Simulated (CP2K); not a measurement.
**C2H6B (SMILES [CH2]BC): PM6**

Aim: the vertical doublet–quartet gap of C2H6B at PM6, from 2 runs. 

The results are computed with CP2K 2026.2.

1 further run of the same task is left out (it didn't finish).

## 1. Starting point

C2H6B has 9 atoms, charge 0, and is taken as a doublet. SMILES: `[CH2]BC`. The coordinates come from a PBE0-D4/def2-TZVP relaxation. This is one conformer, not always the lowest.

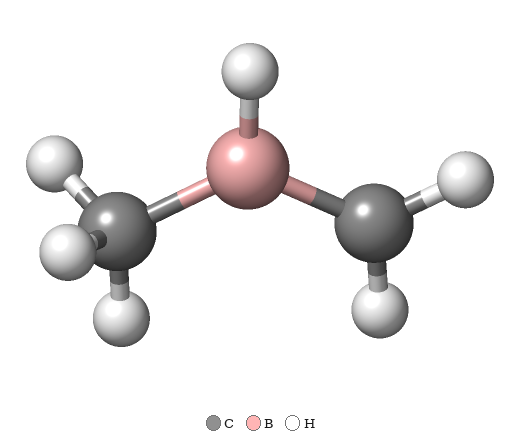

The structure, seen from a chosen angle (carbon grey, boron pink, hydrogen white).

## 2. A single-point energy at PM6

Contents of job.inp:

```
&GLOBAL
   PROJECT job
   RUN_TYPE ENERGY
   PRINT_LEVEL MEDIUM
&END GLOBAL

&FORCE_EVAL
   METHOD QUICKSTEP
   &DFT
      MULTIPLICITY 2
      LSD T
      &QS
         METHOD PM6
         EPS_DEFAULT 1.0E-10
         &SE
            &COULOMB
               CUTOFF [angstrom] 50
               RC_RANGE [angstrom] 0
            &END COULOMB
            &EXCHANGE
               CUTOFF [angstrom] 50
               RC_RANGE [angstrom] 0
            &END EXCHANGE
         &END SE
      &END QS
      &POISSON
         PERIODIC NONE
         POISSON_SOLVER ANALYTIC
      &END POISSON
      &SCF
         SCF_GUESS ATOMIC
         EPS_SCF 1.0E-07
         MAX_SCF 80
         &DIAGONALIZATION
            ALGORITHM STANDARD
         &END DIAGONALIZATION
         &MIXING
            METHOD DIRECT_P_MIXING
            ALPHA 0.4
         &END MIXING
      &END SCF
      &PRINT
         &MOMENTS
            PERIODIC F
            REFERENCE COM
            MAX_MOMENT 1
         &END MOMENTS
         &MO ON
            ENERGIES T
            OCCUPATION_NUMBERS T
            NDIGITS 6
            &EACH
               QS_SCF 0
            &END EACH
            ADD_LAST NUMERIC
         &END MO
         &HIRSHFELD OFF
         &END HIRSHFELD
      &END PRINT
   &END DFT
   &SUBSYS
      &CELL
         ABC 19 19.4 19.2
         PERIODIC NONE
      &END CELL
      &COORD
         UNIT bohr
         C     -1.5875589     1.4046334    -1.9341347
         B      0.3624495     1.0219639     0.1683746
         C      0.9921062    -1.6253534     1.3073125
         H     -2.6580888    -0.1481545    -2.7548427
         H     -2.0305107     3.2406913    -2.7412367
         H      1.4533884     2.8470614     0.9694295
         H     -0.0689750    -3.2036527     0.5055017
         H      3.0161919    -2.0204952     1.0892381
         H      0.6882383    -1.6047554     3.3582323
      &END COORD
      &TOPOLOGY
         &CENTER_COORDINATES
         &END CENTER_COORDINATES
      &END TOPOLOGY
   &END SUBSYS
&END FORCE_EVAL
```

Launch:

```sh
OMP_NUM_THREADS=1 cp2k.psmp -i job.inp > job.out 2>&1
```

The program printed, shortened:

```text
CP2K| version string:                                       CP2K version 2026.2
[...]
 GLOBAL| Method name                                                        CP2K
[...]
 GLOBAL| Run type                                                         ENERGY
[...]
                             - Atoms:                                          9
[...]
                             - Spherical basis functions:                     18
[...]
 Number of electrons:                                                          9
[...]
     1 P_Mix/Diag. 0.40E+00    0.0     0.41238075        -8.9645644835 -8.96E+00
[...]
    19 DIIS/Diag.  0.10E-06    0.0     0.00000010       -13.9769507624 -2.95E-13
  *** SCF run converged in    19 steps ***
  Core-core repulsion energy [eV]:                            778.81276745722846
  Core Hamiltonian energy [eV]:                              -589.51578844891628
  Two-electron integral energy [eV]:                        -1139.25830269603762
  Electronic energy [eV]:                                   -1159.14493979693520
  Total energy [eV]:                                         -380.33217233970669
  Atomic reference energy [eV]:                               381.68322113216851
  Heat of formation [kcal/mol]:                                31.15592777027445
[...]
 SE_DIPOLE| Moment [Debye]          0.13104423       0.28206943       0.09365662
 SE_DIPOLE| Derivative [a.u.]       0.00000000       0.00000000       0.00000000
 ENERGY| Total FORCE_EVAL ( QS ) energy [hartree]            -13.976950762394601
[...]
```

Run time: 0.28 s. Hardware: 1 thread of Arm Neoverse V1, shared host.

## 3. The quartet

Contents of run.inp:

```
&GLOBAL
  PROJECT run
  RUN_TYPE ENERGY
  PRINT_LEVEL MEDIUM
&END GLOBAL
&FORCE_EVAL
  METHOD QUICKSTEP
  &DFT
    MULTIPLICITY 4
    LSD T
    &QS
      METHOD PM6
      EPS_DEFAULT 1.0E-10
      &SE
        &COULOMB
          CUTOFF [angstrom] 50
          RC_RANGE [angstrom] 0
        &END COULOMB
        &EXCHANGE
          CUTOFF [angstrom] 50
          RC_RANGE [angstrom] 0
        &END EXCHANGE
      &END SE
    &END QS
    &POISSON
      PERIODIC NONE
      POISSON_SOLVER ANALYTIC
    &END POISSON
    &SCF
      SCF_GUESS ATOMIC
      EPS_SCF 1.0E-07
      MAX_SCF 50
      &OT
        MINIMIZER DIIS
        PRECONDITIONER FULL_SINGLE_INVERSE
      &END OT
      &OUTER_SCF
        EPS_SCF 1.0E-07
        MAX_SCF 10
      &END OUTER_SCF
    &END SCF
    &PRINT
      &MOMENTS
        PERIODIC F
        REFERENCE COM
        MAX_MOMENT 1
      &END MOMENTS
      &MO_CUBES
        NLUMO 3
        NHOMO -1
        WRITE_CUBE F
      &END MO_CUBES
      &HIRSHFELD OFF
      &END HIRSHFELD
    &END PRINT
  &END DFT
  &SUBSYS
    &CELL
      ABC 19 19.4 19.2
      PERIODIC NONE
    &END CELL
    &COORD
      UNIT bohr
      C     -1.5875589     1.4046334    -1.9341347
      B      0.3624495     1.0219639     0.1683746
      C      0.9921062    -1.6253534     1.3073125
      H     -2.6580888    -0.1481545    -2.7548427
      H     -2.0305107     3.2406913    -2.7412367
      H      1.4533884     2.8470614     0.9694295
      H     -0.0689750    -3.2036527     0.5055017
      H      3.0161919    -2.0204952     1.0892381
      H      0.6882383    -1.6047554     3.3582323
    &END COORD
    &TOPOLOGY
      &CENTER_COORDINATES
      &END CENTER_COORDINATES
    &END TOPOLOGY
  &END SUBSYS
&END FORCE_EVAL
```

Launch:

```sh
OMP_NUM_THREADS=1 cp2k.psmp -i run.inp -o run.out
```

The program printed, shortened:

```text
CP2K| version string:                                       CP2K version 2026.2
[...]
 GLOBAL| Method name                                                        CP2K
[...]
 GLOBAL| Run type                                                         ENERGY
[...]
                             - Atoms:                                          9
[...]
                             - Spherical basis functions:                     18
[...]
 Number of electrons:                                                         10
[...]
     1 OT DIIS     0.80E-01    0.0     0.15965426       -10.6415083625 -1.06E+01
[...]
    12 OT DIIS     0.80E-01    0.0     0.00000009       -13.7985314994 -3.22E-12
  *** SCF run converged in    12 steps ***
  Core-core repulsion energy [eV]:                            778.81276745722846
  Core Hamiltonian energy [eV]:                              -581.99266015832984
  Two-electron integral energy [eV]:                        -1144.59448916918927
  Electronic energy [eV]:                                   -1154.28990474292459
  Total energy [eV]:                                         -375.47713728569602
  Atomic reference energy [eV]:                               381.68322113216851
  Heat of formation [kcal/mol]:                               143.11570472938487
[...]
 SE_DIPOLE| Moment [Debye]         -0.30075320      -0.14862247      -0.28014879
 SE_DIPOLE| Derivative [a.u.]       0.00000000       0.00000000       0.00000000
 *** WARNING in qs_scf_post_se.F:140 :: Printing of MO cube files not ***
 *** implemented for Semi-Empirical method.                           ***
 ENERGY| Total FORCE_EVAL ( QS ) energy [hartree]            -13.798531499353672
[...]
```

It took 1.9 s on 1 thread of Arm Neoverse V1, shared host.

## 4. What came out

At PM6:

```
                                        quantity           value
                           doublet: total energy    -13.97695 Eh
                          doublet: dipole moment          0.32 D
     doublet: HOMO energy (highest over α and β)        -9.99 eV
                      doublet: heat of formation   31.2 kcal/mol
                           quartet: total energy    -13.79853 Eh
                          quartet: dipole moment          0.44 D
                      quartet: heat of formation  143.1 kcal/mol
vertical energy of the quartet above the doublet        4.855 eV
```

In words: At this shape the quartet lies 4.86 eV (468 kJ/mol) above the doublet.
